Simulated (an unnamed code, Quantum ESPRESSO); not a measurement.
# Complex bands of MgSe, rock salt type, lattice constant set to 5.535 Å, part 2 of 3

Aim: how fast states decay in the gap of MgSe, rock salt type, lattice constant set to 5.535 Å.

Quantum ESPRESSO 7.5; plane-wave DFT, LDA, GBRV ultrasoft pseudopotentials; cross-check by the unnamed code with PAW datasets.

So far. Step 2 (SCF with pw.x): The run needed 8 iterations to bring the estimated error under 1e-09 Ry.

The structure was built from a prototype and need not be the compound's stable phase.

### 3. Complex bands with pwcond.x

Level of this step: complex band structure by pwcond; plane-wave DFT, LDA, GBRV ultrasoft pseudopotentials (Quantum ESPRESSO).

ikind = 0 solves one period of the crystal for all kz, real and complex, at each energy and k across. ewind and epsproj trim the two-dimensional plane-wave basis; nz1 sets the subslabs.

Input file cbs.in:

```
&inputcond
  outdir = './out'
  prefixl = 'scf'
  band_file = 'cbs'
  ikind = 0
  ewind = 4.0
  epsproj = 1e-05
  nz1 = 7
  energy0 = 7.44
  denergy = -0.24
/
4
  0.00000000 0.00000000 1.00000000
  0.50000000 0.00000000 1.00000000
  0.50000000 0.50000000 1.00000000
  0.25000000 0.00000000 1.00000000
40
```

Run with:

```bash
OMP_NUM_THREADS=1 mpirun -n 2 pwcond.x -in cbs.in > cbs.out
```

What it wrote:

```text
[banner, memory and clock lines left out]
Program PWCOND v.7.5 starts

          URL

     ./out/scf.save/

     IMPORTANT: XC functional enforced from input :
     Exchange-correlation= PZ
                           (   1   1   0   0   0   0   0)
     Any further DFT definition will be discarded
     Please, verify this is what you really want

     Reading collected, re-writing distributed wavefunctions

===== INPUT FILE containing the left lead =====

     GEOMETRY:

     lattice parameter (alat)  =       7.3961  a.u.
     the volume                =     572.1626 (a.u.)^3
     the cross section         =      54.7020 (a.u.)^2
     l of the unit cell        =       1.4142 (alat)
     number of atoms/cell      =            4
     number of atomic types    =            2

     crystal axes: (cart. coord. in units of alat)
               a(1) = (  1.0000  0.0000  0.0000 )
               a(2) = (  0.0000  1.0000  0.0000 )
               a(3) = (  0.0000  0.0000  1.4142 )

   Cartesian axes

     site n.     atom                  positions (alat units)
          1        Mg     tau(  1)=(  0.0000  0.0000  1.4142  )
          2        Se     tau(  2)=(  0.5000  0.5000  1.4142  )
          3        Mg     tau(  3)=(  0.5000  0.5000  0.7071  )
          4        Se     tau(  4)=(  0.0000  0.0000  0.7071  )

     nr1s                      =           30
     nr2s                      =           30
     nr3s                      =           45
     nr1sx                     =           30
     nr2sx                     =           30
     nr3sx                     =           45
     nr1                       =           36
     nr2                       =           36
     nr3                       =           48
     nr1x                      =           36
     nr2x                      =           36
     nr3x                      =           48

 _______________________________
  Radii of nonlocal spheres:

     type       ibeta     ang. mom.          radius (alat units)
       Mg         1         0                    0.2048
       Mg         2         0                    0.2048
       Mg         3         0                    0.2048
       Mg         4         1                    0.2048
       Mg         5         1                    0.2048
       Mg         6         2                    0.2048
       Mg         7         2                    0.2048
       Se         1         0                    0.2445
       Se         2         0                    0.2445
       Se         3         1                    0.2445
       Se         4         1                    0.2445
       Se         5         2                    0.2445
       Se         6         2                    0.2445
----- General information -----

----- Complex band structure calculation -----

     nrx                       =           30
     nry                       =           30
     nz1                       =            7

     energy0               =         7.4E+00
     denergy               =        -2.4E-01
     nenergy               =         40
     ecut2d                =         4.0E+01
     ewind                 =         4.0E+00
     epsproj               =         1.0E-05

     number of k_|| points=    4
                       cryst. coord.
        k(    1) = (   0.0000000   0.0000000), wk =   0.2500000
        k(    2) = (   0.5000000   0.0000000), wk =   0.2500000
        k(    3) = (   0.5000000   0.5000000), wk =   0.2500000
        k(    4) = (   0.2500000   0.0000000), wk =   0.2500000
----- Information about left lead -----

     nocros                   =           37
     noins                    =           37
     norb                     =          111
     norbf                    =          111
     nrz                      =           45

      iorb      type   ibeta   ang. mom.   m       position (alat)
        1        1       1        0        1   taunew(   1)=(  0.0000  0.0000  0.0000)
        2        1       2        0        1   taunew(   2)=(  0.0000  0.0000  0.0000)
        3        1       3        0        1   taunew(   3)=(  0.0000  0.0000  0.0000)
        4        1       4        1        1   taunew(   4)=(  0.0000  0.0000  0.0000)
        5        1       4        1        2   taunew(   5)=(  0.0000  0.0000  0.0000)
        6        1       4        1        3   taunew(   6)=(  0.0000  0.0000  0.0000)
        7        1       5        1        1   taunew(   7)=(  0.0000  0.0000  0.0000)
        8        1       5        1        2   taunew(   8)=(  0.0000  0.0000  0.0000)
        9        1       5        1        3   taunew(   9)=(  0.0000  0.0000  0.0000)
       10        1       6        2        1   taunew(  10)=(  0.0000  0.0000  0.0000)
       11        1       6        2        2   taunew(  11)=(  0.0000  0.0000  0.0000)
       12        1       6        2        3   taunew(  12)=(  0.0000  0.0000  0.0000)
       13        1       6        2        4   taunew(  13)=(  0.0000  0.0000  0.0000)
       14        1       6        2        5   taunew(  14)=(  0.0000  0.0000  0.0000)
       15        1       7        2        1   taunew(  15)=(  0.0000  0.0000  0.0000)
       16        1       7        2        2   taunew(  16)=(  0.0000  0.0000  0.0000)
       17        1       7        2        3   taunew(  17)=(  0.0000  0.0000  0.0000)
       18        1       7        2        4   taunew(  18)=(  0.0000  0.0000  0.0000)
       19        1       7        2        5   taunew(  19)=(  0.0000  0.0000  0.0000)
       20        2       1        0        1   taunew(  20)=(  0.5000  0.5000  0.0000)
       21        2       2        0        1   taunew(  21)=(  0.5000  0.5000  0.0000)
       22        2       3        1        1   taunew(  22)=(  0.5000  0.5000  0.0000)
       23        2       3        1        2   taunew(  23)=(  0.5000  0.5000  0.0000)
       24        2       3        1        3   taunew(  24)=(  0.5000  0.5000  0.0000)
       25        2       4        1        1   taunew(  25)=(  0.5000  0.5000  0.0000)
       26        2       4        1        2   taunew(  26)=(  0.5000  0.5000  0.0000)
       27        2       4        1        3   taunew(  27)=(  0.5000  0.5000  0.0000)
       28        2       5        2        1   taunew(  28)=(  0.5000  0.5000  0.0000)
       29        2       5        2        2   taunew(  29)=(  0.5000  0.5000  0.0000)
       30        2       5        2        3   taunew(  30)=(  0.5000  0.5000  0.0000)
       31        2       5        2        4   taunew(  31)=(  0.5000  0.5000  0.0000)
       32        2       5        2        5   taunew(  32)=(  0.5000  0.5000  0.0000)
       33        2       6        2        1   taunew(  33)=(  0.5000  0.5000  0.0000)
[...]
41        1       4        1        1   taunew(  41)=(  0.5000  0.5000  0.7071)
       42        1       4        1        2   taunew(  42)=(  0.5000  0.5000  0.7071)
       43        1       4        1        3   taunew(  43)=(  0.5000  0.5000  0.7071)
       44        1       5        1        1   taunew(  44)=(  0.5000  0.5000  0.7071)
       45        1       5        1        2   taunew(  45)=(  0.5000  0.5000  0.7071)
       46        1       5        1        3   taunew(  46)=(  0.5000  0.5000  0.7071)
       47        1       6        2        1   taunew(  47)=(  0.5000  0.5000  0.7071)
       48        1       6        2        2   taunew(  48)=(  0.5000  0.5000  0.7071)
       49        1       6        2        3   taunew(  49)=(  0.5000  0.5000  0.7071)
       50        1       6        2        4   taunew(  50)=(  0.5000  0.5000  0.7071)
       51        1       6        2        5   taunew(  51)=(  0.5000  0.5000  0.7071)
       52        1       7        2        1   taunew(  52)=(  0.5000  0.5000  0.7071)
       53        1       7        2        2   taunew(  53)=(  0.5000  0.5000  0.7071)
       54        1       7        2        3   taunew(  54)=(  0.5000  0.5000  0.7071)
       55        1       7        2        4   taunew(  55)=(  0.5000  0.5000  0.7071)
       56        1       7        2        5   taunew(  56)=(  0.5000  0.5000  0.7071)
       57        2       1        0        1   taunew(  57)=(  0.0000  0.0000  0.7071)
       58        2       2        0        1   taunew(  58)=(  0.0000  0.0000  0.7071)
       59        2       3        1        1   taunew(  59)=(  0.0000  0.0000  0.7071)
       60        2       3        1        2   taunew(  60)=(  0.0000  0.0000  0.7071)
       61        2       3        1        3   taunew(  61)=(  0.0000  0.0000  0.7071)
       62        2       4        1        1   taunew(  62)=(  0.0000  0.0000  0.7071)
       63        2       4        1        2   taunew(  63)=(  0.0000  0.0000  0.7071)
       64        2       4        1        3   taunew(  64)=(  0.0000  0.0000  0.7071)
       65        2       5        2        1   taunew(  65)=(  0.0000  0.0000  0.7071)
       66        2       5        2        2   taunew(  66)=(  0.0000  0.0000  0.7071)
       67        2       5        2        3   taunew(  67)=(  0.0000  0.0000  0.7071)
       68        2       5        2        4   taunew(  68)=(  0.0000  0.0000  0.7071)
       69        2       5        2        5   taunew(  69)=(  0.0000  0.0000  0.7071)
       70        2       6        2        1   taunew(  70)=(  0.0000  0.0000  0.7071)
       71        2       6        2        2   taunew(  71)=(  0.0000  0.0000  0.7071)
       72        2       6        2        3   taunew(  72)=(  0.0000  0.0000  0.7071)
       73        2       6        2        4   taunew(  73)=(  0.0000  0.0000  0.7071)
       74        2       6        2        5   taunew(  74)=(  0.0000  0.0000  0.7071)
       75        1       1        0        1   taunew(  75)=(  0.0000  0.0000  1.4142)
       76        1       2        0        1   taunew(  76)=(  0.0000  0.0000  1.4142)
       77        1       3        0        1   taunew(  77)=(  0.0000  0.0000  1.4142)
       78        1       4        1        1   taunew(  78)=(  0.0000  0.0000  1.4142)
       79        1       4        1        2   taunew(  79)=(  0.0000  0.0000  1.4142)
       80        1       4        1        3   taunew(  80)=(  0.0000  0.0000  1.4142)
       81        1       5        1        1   taunew(  81)=(  0.0000  0.0000  1.4142)
       82        1       5        1        2   taunew(  82)=(  0.0000  0.0000  1.4142)
       83        1       5        1        3   taunew(  83)=(  0.0000  0.0000  1.4142)
       84        1       6        2        1   taunew(  84)=(  0.0000  0.0000  1.4142)
       85        1       6        2        2   taunew(  85)=(  0.0000  0.0000  1.4142)
       86        1       6        2        3   taunew(  86)=(  0.0000  0.0000  1.4142)
       87        1       6        2        4   taunew(  87)=(  0.0000  0.0000  1.4142)
       88        1       6        2        5   taunew(  88)=(  0.0000  0.0000  1.4142)
       89        1       7        2        1   taunew(  89)=(  0.0000  0.0000  1.4142)
       90        1       7        2        2   taunew(  90)=(  0.0000  0.0000  1.4142)
       91        1       7        2        3   taunew(  91)=(  0.0000  0.0000  1.4142)
       92        1       7        2        4   taunew(  92)=(  0.0000  0.0000  1.4142)
       93        1       7        2        5   taunew(  93)=(  0.0000  0.0000  1.4142)
       94        2       1        0        1   taunew(  94)=(  0.5000  0.5000  1.4142)
       95        2       2        0        1   taunew(  95)=(  0.5000  0.5000  1.4142)
       96        2       3        1        1   taunew(  96)=(  0.5000  0.5000  1.4142)
       97        2       3        1        2   taunew(  97)=(  0.5000  0.5000  1.4142)
       98        2       3        1        3   taunew(  98)=(  0.5000  0.5000  1.4142)
       99        2       4        1        1   taunew(  99)=(  0.5000  0.5000  1.4142)
      100        2       4        1        2   taunew( 100)=(  0.5000  0.5000  1.4142)
      101        2       4        1        3   taunew( 101)=(  0.5000  0.5000  1.4142)
      102        2       5        2        1   taunew( 102)=(  0.5000  0.5000  1.4142)
      103        2       5        2        2   taunew( 103)=(  0.5000  0.5000  1.4142)
      104        2       5        2        3   taunew( 104)=(  0.5000  0.5000  1.4142)
      105        2       5        2        4   taunew( 105)=(  0.5000  0.5000  1.4142)
      106        2       5        2        5   taunew( 106)=(  0.5000  0.5000  1.4142)
      107        2       6        2        1   taunew( 107)=(  0.5000  0.5000  1.4142)
      108        2       6        2        2   taunew( 108)=(  0.5000  0.5000  1.4142)
      109        2       6        2        3   taunew( 109)=(  0.5000  0.5000  1.4142)
      110        2       6        2        4   taunew( 110)=(  0.5000  0.5000  1.4142)
      111        2       6        2        5   taunew( 111)=(  0.5000  0.5000  1.4142)
 ngper, shell number =          177          27
 ngper, n2d =          177          87
---  E-Ef =    7.4400000  k =    0.0000000   0.0000000
---  ie =          1  ik =          1
 Nchannels of the left tip =            4
 Right moving states:
   k1(2pi/a)   k2(2pi/a)   E-Ef (eV)
   0.0721624   0.0000000   7.4400000
   0.0721624   0.0000000   7.4400000
  -0.2429198  -0.0000000   7.4400000
  -0.4490363  -0.0000000   7.4400000
 Left moving states:
   k1(2pi/a)   k2(2pi/a)   E-Ef (eV)
  -0.0721624   0.0000000   7.4400000
  -0.0721624   0.0000000   7.4400000
   0.2429198  -0.0000000   7.4400000
   0.4490363  -0.0000000   7.4400000

---  E-Ef =    7.2000000  k =    0.0000000   0.0000000
---  ie =          2  ik =          1
 Nchannels of the left tip =            3
 Right moving states:
   k1(2pi/a)   k2(2pi/a)   E-Ef (eV)
  -0.0933348  -0.0000000   7.2000000
  -0.2679475  -0.0000000   7.2000000
  -0.4758964  -0.0000000   7.2000000
 Left moving states:
   k1(2pi/a)   k2(2pi/a)   E-Ef (eV)
   0.0933348  -0.0000000   7.2000000
   0.2679475  -0.0000000   7.2000000
   0.4758964  -0.0000000   7.2000000
[... further energies and points left out ...]
---  E-Ef =   -1.6800000  k =    0.2500000   0.0000000
---  ie =         39  ik =          4
 Nchannels of the left tip =            1
 Right moving states:
   k1(2pi/a)   k2(2pi/a)   E-Ef (eV)
   0.3439868   0.0000000  -1.6800000
 Left moving states:
   k1(2pi/a)   k2(2pi/a)   E-Ef (eV)
  -0.3439868   0.0000000  -1.6800000

---  E-Ef =   -1.9200000  k =    0.2500000   0.0000000
---  ie =         40  ik =          4
 Nchannels of the left tip =            1
 Right moving states:
   k1(2pi/a)   k2(2pi/a)   E-Ef (eV)
   0.2992848   0.0000000  -1.9200000
 Left moving states:
   k1(2pi/a)   k2(2pi/a)   E-Ef (eV)
  -0.2992848   0.0000000  -1.9200000

Note: The following floating-point exceptions are signalling: IEEE_UNDERFLOW_FLAG IEEE_DENORMAL
Note: The following floating-point exceptions are signalling: IEEE_UNDERFLOW_FLAG IEEE_DENORMAL
```

Read from the output:

```
peak of the smallest κ at the zone centre : 0.135 Å⁻¹
energy of the peak at the zone centre     : 0.96 eV
peak of the smallest κ at (1/2, 0)        : 0.275 Å⁻¹
peak of the smallest κ at (1/2, 1/2)      : 0.251 Å⁻¹
peak of the smallest κ at (1/4, 0)        : 0.294 Å⁻¹
```

K across = (0, 0) in the cell's reciprocal vectors; values within 0.0025 1/Å of each other count once, columns are sorted by size at each energy, a dash where no further value was kept. Im kz of the slowest decaying states against energy, zero at the highest filled level of the SCF mesh:

```
energy (eV)  decay 1 (Å⁻¹)  decay 2 (Å⁻¹)  decay 3 (Å⁻¹)
      -1.92           0.31          0.611           1.27
      -1.44          0.573           1.22           1.76
      -0.72          0.507           1.14           1.72
      -0.24          0.456           1.08           1.69
       0.00           0.01          0.014          0.427
       0.24          0.089          0.218          0.395
       0.72           0.13          0.319          0.349
       1.44          0.123           0.13           0.44
       1.92          0.071          0.473          0.762
       2.40          0.491          0.671           1.46
       3.12            0.5           1.39           1.42
       3.60          0.343          0.497           1.35
       4.08          0.486           1.29           1.31
       4.80          0.112          0.456           1.22
       5.28          0.124          0.427           1.16
       5.76          0.115          0.389           1.10
       6.24          0.078          0.338           1.03
       6.96          0.217          0.925          0.932
       7.44          0.055          0.849          0.854
```

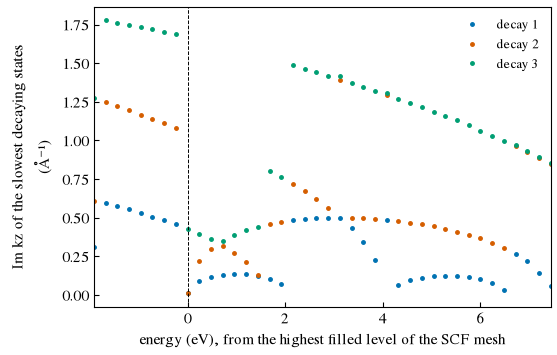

Im kz of the slowest decaying states, plotted against energy.

K across = (0, 0) in the cell's reciprocal vectors. Table of Re kz of states that move upwards by energy, zero at the highest filled level of the SCF mesh:

```
energy (eV)  channel 1 (Å⁻¹)  channel 2 (Å⁻¹)  channel 3 (Å⁻¹)  channel 4 (Å⁻¹)
      -0.96           -0.560           -0.560           -0.239                -
       0.00                -                -                -                -
       0.96                -                -                -                -
       1.92            0.208                -                -                -
       2.88            0.191            0.418                -                -
       4.08           -0.498            0.130            0.393                -
       5.04            0.541                -                -                -
       6.00           -0.370                -                -                -
       6.96           -0.336           -0.169            0.561                -
```

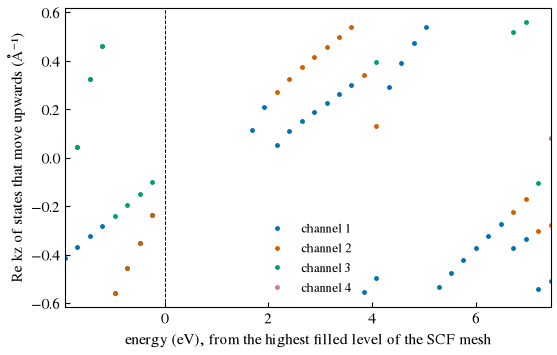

Re kz of states that move upwards against energy.

K across = (1/2, 0) in the cell's reciprocal vectors; values within 0.0025 1/Å of each other count once, columns are sorted by size at each energy, a dash where no further value was kept. Table of Im kz of the slowest decaying states by energy, zero at the highest filled level of the SCF mesh:

```
energy (eV)  decay 1 (Å⁻¹)  decay 2 (Å⁻¹)  decay 3 (Å⁻¹)
      -1.92          0.981           1.18           2.08
      -1.20          0.784           1.11           2.02
      -0.48          0.063          0.323           1.03
       0.00          0.187          0.648          0.977
       0.24          0.217           0.69           0.95
       0.96          0.265          0.735          0.863
       1.68          0.275          0.729           0.77
       2.40          0.251           0.67          0.698
       3.12          0.182          0.556          0.647
       3.84          0.415          0.578           1.62
       4.56          0.148          0.484           1.55
       5.28          0.079          0.349           1.48
       6.00          0.054           1.41           2.18
       6.72          0.068          0.156           1.33
       7.44          0.138          0.188           1.25
```

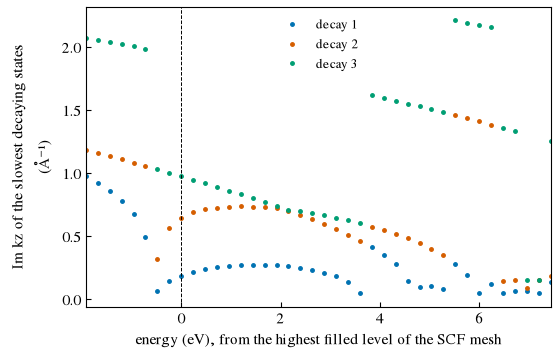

Im kz of the slowest decaying states, plotted against energy.

K across = (1/2, 1/2) in the cell's reciprocal vectors; values within 0.0025 1/Å of each other count once, columns are sorted by size at each energy, a dash where no further value was kept. The Im kz of the slowest decaying states by energy, zero at the highest filled level of the SCF mesh:

```
energy (eV)  decay 1 (Å⁻¹)  decay 2 (Å⁻¹)  decay 3 (Å⁻¹)
      -0.96          0.229          0.264           1.99
       0.00          0.246           0.34           1.93
       0.96          0.179          0.353           1.86
       1.92          0.326           1.80           1.90
       2.88          0.261           1.74           1.78
       4.08           1.64           1.65           1.82
       5.04          0.113           1.52           1.58
       6.00          0.105           1.40           1.51
       6.96           1.27           1.43           1.59
```

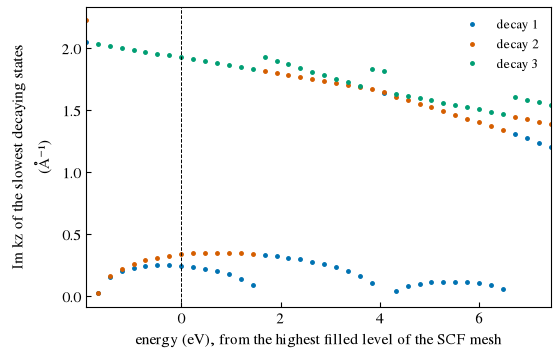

Im kz of the slowest decaying states, plotted against energy.

K across = (1/4, 0) in the cell's reciprocal vectors; values within 0.0025 1/Å of each other count once, columns are sorted by size at each energy, a dash where no further value was kept. The Im kz of the slowest decaying states by energy, zero at the highest filled level of the SCF mesh:

```
energy (eV)  decay 1 (Å⁻¹)  decay 2 (Å⁻¹)  decay 3 (Å⁻¹)
      -1.92          0.104          0.511          0.934
      -1.20          0.141          0.847           1.40
      -0.48          0.756           1.32           1.37
       0.00           0.15          0.158          0.693
       0.24          0.205          0.305          0.661
       0.96          0.274          0.505          0.557
       1.68          0.294          0.436          0.617
       2.40          0.271          0.281          0.786
       3.12          0.227          0.743          0.991
       3.84          0.686          0.896          0.901
       4.56          0.089          0.182          0.613
       5.28          0.088          0.206          0.521
       6.00          0.171          0.312          0.398
       6.72          0.185          0.201          0.387
       7.44          0.044          0.163           1.49
```

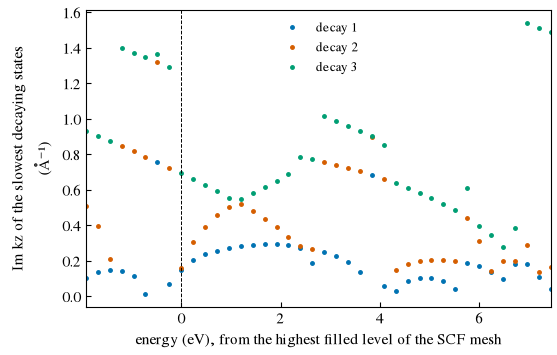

Im kz of the slowest decaying states against energy.

(Continued in part 3 of 3.)

[Logs are printed without paths, hosts, clocks, repeated set-up lines and the standing remarks that a program may print on its own settings, such as how far it seeks lower states.]

[Hosts, paths, dates, database ids (printed as entryN), source tags and the programs' standing remarks are cut or masked in the printed files.]

[Maps of the electrostatic potential energy from the unnamed code leave out the sawtooth potential of an applied field or a dipole correction, so their vacuum need not be flat; planar profiles and work functions include it.]
